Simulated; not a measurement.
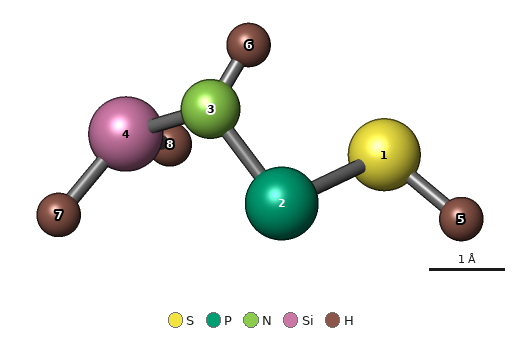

The structure as given in the input (ball-and-stick view, seen at a tilt; atoms are numbered from 1 in the order of the input).

Geometry relaxation of SiPNH₄S (part 1 of 2)

- system: SiPNH₄S
- method: UKS PBE0/def2-SVP

It belongs to a series of runs on one base structure; here: end point A relaxed. Figures and captions count atoms from 1; the log counts them from 0 in places.

### Input file
```yaml
crystal:
  periodic: [false, false, false]
  atoms:
    - { symbol: S, position_ang: [-1.2724, 1.4234, -0.3534] }
    - { symbol: P, position_ang: [0.6777, 0.8702, -0.6733] }
    - { symbol: "N", position_ang: [0.8082, 0.0709, 0.712] }
    - { symbol: Si, position_ang: [0.5127, -1.4711, 0.4611] }
    - { symbol: H, position_ang: [-1.3715, 2.4027, -1.3367] }
    - { symbol: H, position_ang: [0.2946, 0.5092, 1.4696] }
    - { symbol: H, position_ang: [1.3904, -2.1852, -0.4488] }
    - { symbol: H, position_ang: [-0.9474, -1.6773, 0.1137] }
magnetization:
  spin_polarized: true
basis:
  gaussian: { orbitals: def2-SVP }
hamiltonian:
  xc: pbe0
relax:
  f_tol: 0.02
  max_steps: 50
```

Run as:
```bash
dft run input.yaml --threads 2 --pin off --max-ram 3072MiB --backend cpu --events-out ev --progress --plain --runs-dir out
```

### What the program printed
```
The last accepted step is kept in [file] (removed where the run ends without a failure and the disk answers)
Engine: dft, aarch64-unknown-linux-gnu
Functional definition: PBE0
  parameter a = 0.25
  parameter kappa = 0.804
  parameter beta = 0.06672455060314922
  exchange = (1 - a)*pbe_x(kappa = kappa, mu = beta*pi^2/3) + a*exact_x
  correlation = pbe_c(beta = beta)
903 factors; integrals over basis functions are off by at most 5.0e-4 eV
mean field evaluation 1: about -29527.3915 eV, gradient 3.5e1 eV
mean field evaluation 2: about -29518.5882 eV, gradient 5.5e1 eV
mean field evaluation 4: about -29531.8491 eV, gradient 6.2e0 eV
mean field evaluation 8: about -29532.1996 eV, gradient 3.2e-1 eV
mean field evaluation 16: about -29532.2004 eV, gradient 9.5e-5 eV
mean field evaluation 32: about -29532.4194 eV, gradient 6.1e-1 eV
mean field -29532.43444644 eV, -1085.2969481038 hartree, gradient 2.4e-5 eV, S^2 0.689875; 3 other end points of the search recorded, 0 dependent functions left out
the calculation of the forces begins
reference -29532.43447173 eV, -1085.2969490330 hartree; 28, 28 occupied and 60, 60 virtual orbitals, 903 factors
relax step   1: F+E_penalty+E_count = -29532.43444644 eV  Δ(F+E_penalty+E_count) = +0.000e0 eV  max|allowed force component| = 6.157e0 eV/Å  Δτ_max = 0.0000 Å  (90 SCF iters, accepted)
these checks for a lower state are left out or cut short: starts, cluster_reference, orbital_swaps, neighbouring_geometries, increment
903 factors; integrals over basis functions are off by at most 5.0e-4 eV
mean field -29533.22794198 eV, -1085.3261085268 hartree, gradient 2.4e-5 eV, S^2 0.627850; 0 other end points of the search recorded, 0 dependent functions left out
[... from here on the field's lines of each further geometry are left out, up to the last ...]
relax step   2: F+E_penalty+E_count = -29533.22794198 eV  Δ(F+E_penalty+E_count) = -7.935e-1 eV  max|allowed force component| = 3.053e0 eV/Å  Δτ_max = 0.1953 Å  (35 SCF iters, accepted)
relax step   3: F+E_penalty+E_count = -29533.51262802 eV  Δ(F+E_penalty+E_count) = -2.847e-1 eV  max|allowed force component| = 1.183e0 eV/Å  Δτ_max = 0.1943 Å  (40 SCF iters, accepted)
relax step   4: F+E_penalty+E_count = -29533.52962973 eV  Δ(F+E_penalty+E_count) = -1.700e-2 eV  max|allowed force component| = 9.607e-1 eV/Å  Δτ_max = 0.1998 Å  (49 SCF iters, accepted)
relax step   5: F+E_penalty+E_count = -29533.63497114 eV  Δ(F+E_penalty+E_count) = -1.053e-1 eV  max|allowed force component| = 8.408e-1 eV/Å  Δτ_max = 0.1284 Å  (43 SCF iters, accepted)
relax step   6: F+E_penalty+E_count = -29533.74359265 eV  Δ(F+E_penalty+E_count) = -1.086e-1 eV  max|allowed force component| = 1.036e0 eV/Å  Δτ_max = 0.0979 Å  (69 SCF iters, accepted)
relax step   7: F+E_penalty+E_count = -29533.84288026 eV  Δ(F+E_penalty+E_count) = -9.929e-2 eV  max|allowed force component| = 1.499e0 eV/Å  Δτ_max = 0.1946 Å  (35 SCF iters, accepted)
relax step   8: F+E_penalty+E_count = -29534.22214262 eV  Δ(F+E_penalty+E_count) = -3.793e-1 eV  max|allowed force component| = 1.625e0 eV/Å  Δτ_max = 0.2000 Å  (32 SCF iters, accepted)
relax step   9: F+E_penalty+E_count = -29534.38711851 eV  Δ(F+E_penalty+E_count) = -1.650e-1 eV  max|allowed force component| = 1.164e0 eV/Å  Δτ_max = 0.1978 Å  (32 SCF iters, accepted)
relax step  10: F+E_penalty+E_count = -29534.47067886 eV  Δ(F+E_penalty+E_count) = -8.356e-2 eV  max|allowed force component| = 6.003e-1 eV/Å  Δτ_max = 0.0758 Å  (32 SCF iters, accepted)
relax step  11: F+E_penalty+E_count = -29534.53215634 eV  Δ(F+E_penalty+E_count) = -6.148e-2 eV  max|allowed force component| = 3.844e-1 eV/Å  Δτ_max = 0.0711 Å  (32 SCF iters, accepted)
relax step  12: F+E_penalty+E_count = -29534.55943678 eV  Δ(F+E_penalty+E_count) = -2.728e-2 eV  max|allowed force component| = 4.104e-1 eV/Å  Δτ_max = 0.1100 Å  (32 SCF iters, accepted)
relax step  13: F+E_penalty+E_count = -29534.55716863 eV  Δ(F+E_penalty+E_count) = +2.268e-3 eV  max|allowed force component| = 1.035e0 eV/Å  Δτ_max = 0.1950 Å  (31 SCF iters, rejected (line search))
relax step  14: F+E_penalty+E_count = -29534.58523644 eV  Δ(F+E_penalty+E_count) = -2.580e-2 eV  max|allowed force component| = 2.748e-1 eV/Å  Δτ_max = 0.0973 Å  (31 SCF iters, accepted)
relax step  15: F+E_penalty+E_count = -29534.60317608 eV  Δ(F+E_penalty+E_count) = -1.794e-2 eV  max|allowed force component| = 2.242e-1 eV/Å  Δτ_max = 0.1000 Å  (32 SCF iters, accepted)
relax step  16: F+E_penalty+E_count = -29534.62772050 eV  Δ(F+E_penalty+E_count) = -2.454e-2 eV  max|allowed force component| = 2.082e-1 eV/Å  Δτ_max = 0.1500 Å  (32 SCF iters, accepted)
relax step  17: F+E_penalty+E_count = -29534.64731137 eV  Δ(F+E_penalty+E_count) = -1.959e-2 eV  max|allowed force component| = 2.277e-1 eV/Å  Δτ_max = 0.1999 Å  (31 SCF iters, accepted)
relax step  18: F+E_penalty+E_count = -29534.64776889 eV  Δ(F+E_penalty+E_count) = -4.575e-4 eV  max|allowed force component| = 4.041e-1 eV/Å  Δτ_max = 0.2000 Å  (31 SCF iters, accepted)
relax step  19: F+E_penalty+E_count = -29534.65086409 eV  Δ(F+E_penalty+E_count) = -3.095e-3 eV  max|allowed force component| = 3.169e-1 eV/Å  Δτ_max = 0.0976 Å  (29 SCF iters, accepted)
relax step  20: F+E_penalty+E_count = -29534.56244849 eV  Δ(F+E_penalty+E_count) = +8.842e-2 eV  max|allowed force component| = 1.088e0 eV/Å  Δτ_max = 0.2000 Å  (31 SCF iters, rejected (line search))
relax step  21: F+E_penalty+E_count = -29534.66321816 eV  Δ(F+E_penalty+E_count) = -1.235e-2 eV  max|allowed force component| = 5.857e-2 eV/Å  Δτ_max = 0.0656 Å  (30 SCF iters, accepted)
relax step  22: F+E_penalty+E_count = -29534.66293564 eV  Δ(F+E_penalty+E_count) = +2.825e-4 eV  max|allowed force component| = 1.057e-1 eV/Å  Δτ_max = 0.0228 Å  (29 SCF iters, rejected (line search))
the calculation of the forces begins
reference -29534.66373100 eV, -1085.3788728000 hartree; 28, 28 occupied and 60, 60 virtual orbitals, 903 factors
relax step  23: F+E_penalty+E_count = -29534.66370622 eV  Δ(F+E_penalty+E_count) = -4.881e-4 eV  max|allowed force component| = 1.869e-2 eV/Å  Δτ_max = 0.0111 Å  (28 SCF iters, accepted)
903 factors; integrals over basis functions are off by at most 3.6e-4 eV
mean field evaluation 224: about -29534.6637 eV, gradient 9.0e-4 eV
```

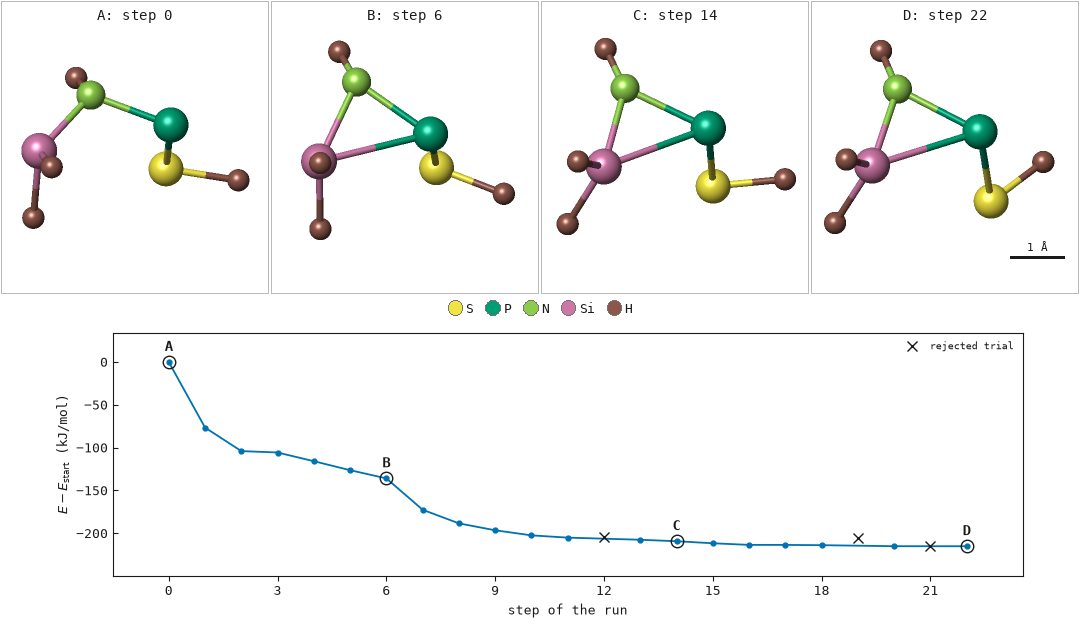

Frames of the relaxation (ball-and-stick view, seen at a tilt) above the curves, on which the letters mark them (the first geometry is step 0 here and step 1 in the log).

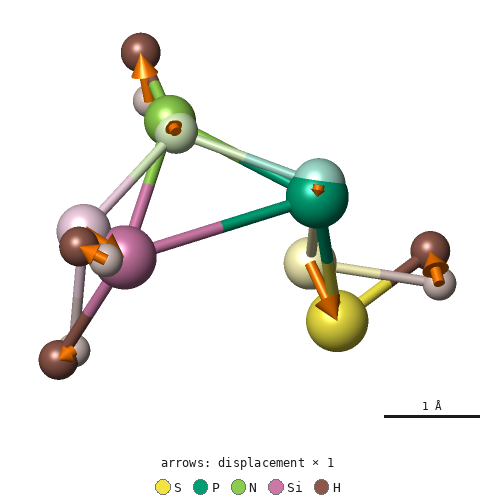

Start (faint) and end (solid) with the displacements as orange arrows, at true length (ball-and-stick view, seen at a tilt). The two geometries are laid on each other by the best rigid fit. After 22 geometry steps the energy has fallen by 215.1 kJ/mol. The largest force component goes from 6.2 to 0.019 eV/Å. The line search rejected the trial steps at points 12, 19, 21 (counted from 0) and went back. The largest move after the best rigid fit is that of S1, 0.69 Å. Largest moves by element: S 0.69 Å, H 0.54 Å, Si 0.51 Å, N 0.18 Å, P 0.13 Å. Distances before and after: P2–Si4 2.607 → 2.222 Å, P2–N3 1.605 → 1.752 Å, N3–Si4 1.590 → 1.715 Å, S1–P2 2.052 → 2.172 Å. Among the angles that change: P2–N3–Si4 109.4° → 79.7°, Si4–N3–H6 116.3° → 143.9°, P2–N3–H6 112.8° → 130.6°. (Atoms are counted from 1 in the order of the input.)

```
mean field -29534.66370622 eV, -1085.3788718894 hartree, gradient 1.1e-5 eV, S^2 0.000000; 1 other end points of the search recorded, 0 dependent functions left out
the calculation of the forces begins
reference -29534.66373100 eV, -1085.3788728000 hartree; 28, 28 occupied and 60, 60 virtual orbitals, 903 factors
Total energy: -29534.66373100 eV, -1085.3788728000 hartree
Atom 0 at    -1.527464     1.277061    -0.953523 Å, force    -0.011028    -0.013635    -0.011620 eV/Å
Atom 1 at     0.579792     0.790310    -0.756301 Å, force     0.008196    -0.014158     0.015943 eV/Å
Atom 2 at     0.803110     0.141543     0.855355 Å, force     0.003878     0.007908     0.004451 eV/Å
Atom 3 at     0.370132    -1.285771     0.008589 Å, force    -0.014256     0.018694    -0.001599 eV/Å
Atom 4 at    -1.324573     2.613184    -0.965240 Å, force    -0.000609     0.015999     0.002192 eV/Å
Atom 5 at     0.772668     0.598056     1.759644 Å, force     0.002676    -0.005518    -0.007559 eV/Å
Atom 6 at     1.411666    -2.330054    -0.174302 Å, force     0.007583    -0.009427    -0.004547 eV/Å
Atom 7 at    -0.993030    -1.861529     0.169978 Å, force     0.003559     0.000137     0.002739 eV/Å
Dipole moment:     0.116297    -0.065574     0.309026 e Å
```

### Trajectory as extended XYZ (Å, eV, eV/Å), 23 frames, from step=1 to step=23
```
8
Properties=species:S:1:pos:R:3:forces:R:3 step=1 energy=-29532.43445
S    -1.2724    1.4234   -0.3534   -1.7719   1.4370  -0.7615
P     0.6777    0.8702   -0.6733    0.8792   1.3446  -3.9033
N     0.8082    0.0709    0.7120    1.6711   4.2963   4.5632
Si    0.5127   -1.4711    0.4611   -2.1949  -6.1568  -0.6930
H    -1.3715    2.4027   -1.3367    0.0772  -0.6658   0.6465
H     0.2946    0.5092    1.4696    0.4808   0.1212   0.7148
H     1.3904   -2.1852   -0.4488    0.6126  -0.1858  -0.4059
H    -0.9474   -1.6773    0.1137    0.2459  -0.1906  -0.1610
8
Properties=species:S:1:pos:R:3:forces:R:3 step=2 energy=-29533.22794
S    -1.3905    1.5294   -0.4105   -0.3353   0.3846  -0.1677
P     0.6239    0.8789   -0.6751   -0.0516   0.4225  -1.7768
N     0.8420    0.0652    0.7487    0.4103   2.8210   2.6900
Si    0.4852   -1.5360    0.4808   -1.1940  -3.0533  -0.7106
H    -1.3997    2.4679   -1.4038    0.1162  -0.3046   0.2399
H     0.4501    0.5179    1.5874    0.6075  -0.2206  -0.1252
H     1.4242   -2.2272   -0.4266    0.2755  -0.0025  -0.0832
H    -0.9430   -1.7532    0.0432    0.1713  -0.0470  -0.0664
8
Properties=species:S:1:pos:R:3:forces:R:3 step=3 energy=-29533.51263
S    -1.4828    1.5567   -0.3864    0.3654   0.2875  -0.3820
P     0.5430    0.8774   -0.7025   -0.3251  -0.6080   0.3172
N     0.8446    0.0985    0.7782   -0.1358   1.0320   1.1827
Si    0.4158   -1.5709    0.4705    0.0375  -0.2896  -0.5545
H    -1.3327    2.4152   -1.4304   -0.2756  -0.0666   0.1567
H     0.6138    0.5656    1.6806    0.3461  -0.4501  -0.8389
H     1.4594   -2.2170   -0.3925   -0.1054   0.0387   0.1407
H    -0.9687   -1.7828   -0.0733    0.0929   0.0562  -0.0219
8
Properties=species:S:1:pos:R:3:forces:R:3 step=4 energy=-29533.52963
S    -1.5738    1.6791   -0.4070   -0.1560   0.0628   0.3165
P     0.3790    0.8285   -0.6092    0.9607  -0.9435   0.0404
N     0.9040    0.0835    0.8452   -0.7847   0.5716  -0.4273
Si    0.4298   -1.5902    0.4563   -0.1809   0.4049  -0.4649
H    -1.3932    2.3829   -1.5550    0.0099  -0.1413   0.1544
H     0.7856    0.5068    1.7592    0.0441  -0.0002   0.1971
H     1.4785   -2.3016   -0.3355    0.0165   0.0943   0.0284
H    -0.9177   -1.6462   -0.2100    0.0904  -0.0486   0.1554
8
Properties=species:S:1:pos:R:3:forces:R:3 step=5 energy=-29533.63497
S    -1.4798    1.6253   -0.3787    0.0316   0.1173  -0.0513
P     0.4932    0.8061   -0.6636    0.1791  -0.8408   0.6161
N     0.8764    0.0996    0.8523   -0.3627   0.3497  -0.1877
Si    0.4109   -1.5724    0.4395   -0.0625   0.6833  -0.5496
H    -1.4309    2.3678   -1.5190    0.0340  -0.1779   0.1949
H     0.7103    0.5463    1.7586    0.0926  -0.1462  -0.2552
H     1.4681   -2.2560   -0.3683   -0.0358   0.0524   0.1354
H    -0.9560   -1.6740   -0.1766    0.1237  -0.0379   0.0973
```

Time and hardware: the PBE0/def2-SVP relaxation behind this (8 atoms in its input) needed 94 s of wall time on 2 threads of Arm Neoverse V1, with a peak memory of 0.29 GiB. The host was shared with other jobs. The program was a development build.
